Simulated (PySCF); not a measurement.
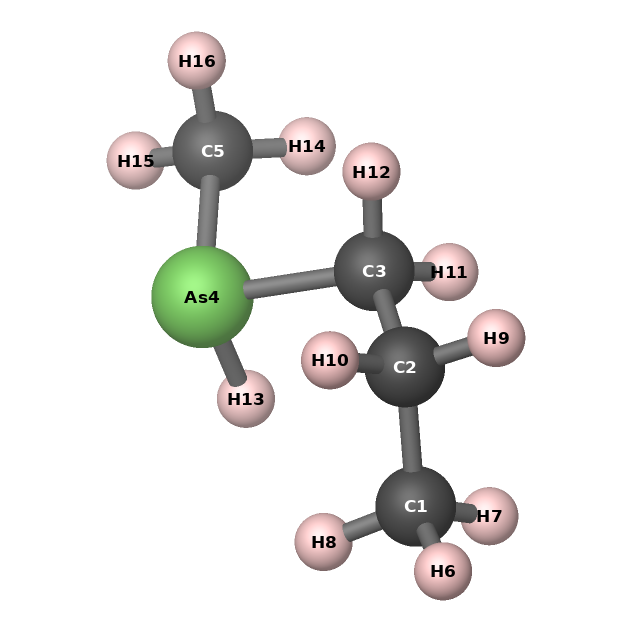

Atoms carry their numbers in the input. The geometry was computed by an optimisation with PBE0-D3(BJ)/def2-SVP. No frequency run is at hand to confirm it as a minimum.

Give the bond lengths.

| bond | length (Å) | order |
| --- | --- | --- |
| C1–C2 | 1.521 | single |
| C1–H6 | 1.100 | single |
| C1–H7 | 1.102 | single |
| C1–H8 | 1.102 | single |
| C2–C3 | 1.523 | single |
| C2–H9 | 1.104 | single |
| C2–H10 | 1.104 | single |
| C3–As4 | 1.983 | single |
| C3–H11 | 1.102 | single |
| C3–H12 | 1.102 | single |
| As4–C5 | 1.968 | single |
| As4–H13 | 1.528 | single |
| C5–H14 | 1.099 | single |
| C5–H15 | 1.099 | single |
| C5–H16 | 1.100 | single |

Cost: the PBE0-D3(BJ)/def2-SVP geometry optimisation behind this (16 atoms in its input) needed 99 s on one thread of Arm Neoverse N1, with a peak memory of 0.54 GiB. The host was shared, so the time is rough.
